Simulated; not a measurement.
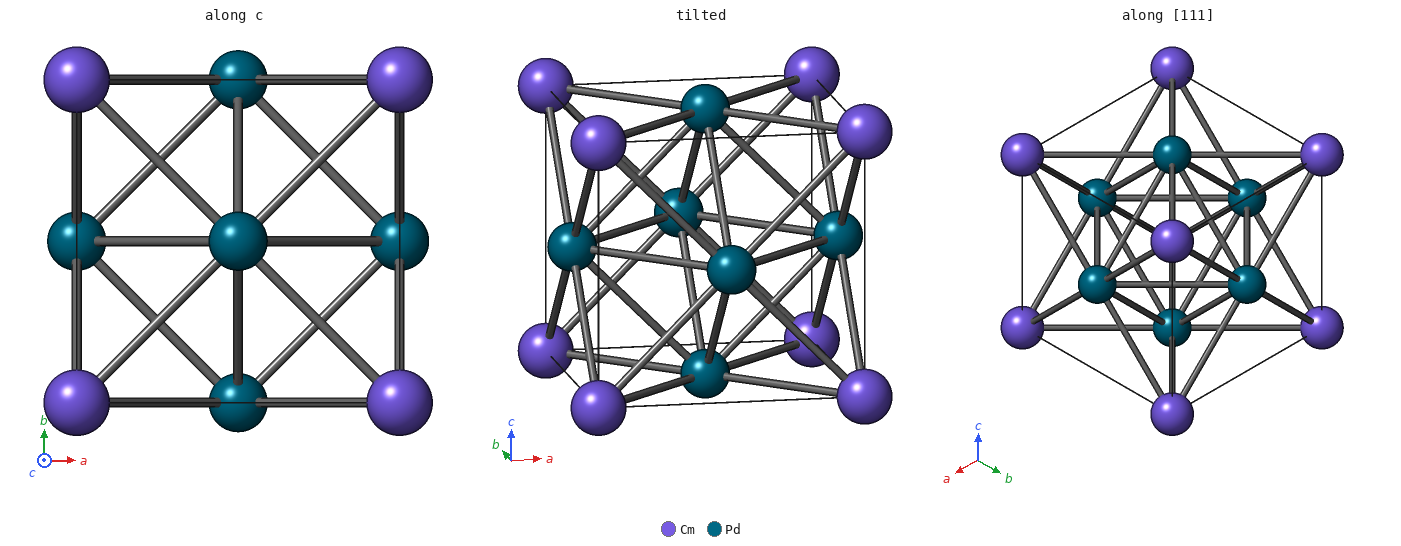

View along the c axis, slightly off an axis and along [111], drawn as a ball-and-stick model. Atoms at the boundary of the conventional unit cell (the box) are drawn once for each face, edge or corner they touch.

### Formula?

CmPd3. The cell holds 1 Cm, 3 Pd, counting shared atoms by their share.

### What lattice type does the structure have?

Primitive cubic.

### Name the structure type.

Cu₃Au (L1₂) type.

### Describe the bonded network.

The bonds build a three-dimensional framework.

Its origin is a structure type known for this compound. Earlier steps of the study may have refined or changed the cell and positions. It went into a calculation with the program.

Timing: the PBE single point behind this (4 atoms in its input) took 3.6 s (wall time) on 4 threads of Arm Neoverse V2, with a peak memory of 0.52 GiB. The host was shared with other jobs. The program was a development build.
